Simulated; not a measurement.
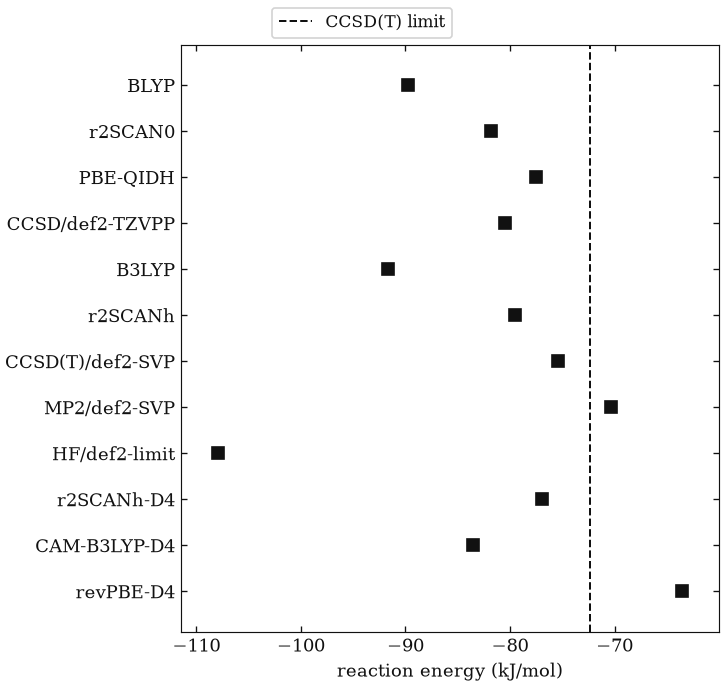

Electronic reaction energy of C₂H₈BSb (BC[CH2][SbH2]) + H₂ ([H][H]) → CH₅Sb ([CH3][SbH2]) + CH₅B (BC) (SMILES in brackets) at several levels (functionals in def2-TZVPP unless a basis is named), isolated molecules at PBE0-D4 triple-zeta geometries, minima by their frequencies, no zero-point or thermal terms. The line is frozen-core CCSD(T) at the basis limit (MP2 extrapolated from triple and quadruple zeta, plus CCSD(T) less MP2 in a smaller set). PBE-QIDH holds a correlation term that converges slowly with the basis, so part of the distance to the limit is basis error. No dispersion term is added to BLYP, r2SCAN0, PBE-QIDH, B3LYP and r2SCANh. The distance of CCSD/def2-TZVPP, CCSD(T)/def2-SVP and MP2/def2-SVP to the limit includes basis error. Core potentials past Kr.

### What do zero-point energy and temperature add?

Zero-point change 15.4 kJ/mol; at 298.15 K and 1 bar the CCSD(T) limit plus thermal terms gives an enthalpy of reaction of −60.1 and a free energy of −74.6 kJ/mol (harmonic PBE0-D4 modes, ideal gas).

### Give the values.

```csv
level,kJ/mol,less CCSD(T) limit
BLYP,−89.8,−17.5
r2SCAN0,−81.8,−9.5
PBE-QIDH,−77.5,−5.2
CCSD/def2-TZVPP,−80.4,−8.1
B3LYP,−91.7,−19.3
r2SCANh,−79.5,−7.2
CCSD(T)/def2-SVP,−75.4,−3.1
MP2/def2-SVP,−70.4,1.9
HF/def2-limit,−107.9,−35.6
r2SCANh-D4,−77.0,−4.6
CAM-B3LYP-D4,−83.6,−11.2
revPBE-D4,−63.6,8.8
CCSD(T) limit,−72.3,0.0
```

Note: outer-core shells are correlated without core-valence functions, which makes the correlated values less sure; spin-orbit coupling is left out, and with Sb it can shift these values; one conformer of each flexible molecule.
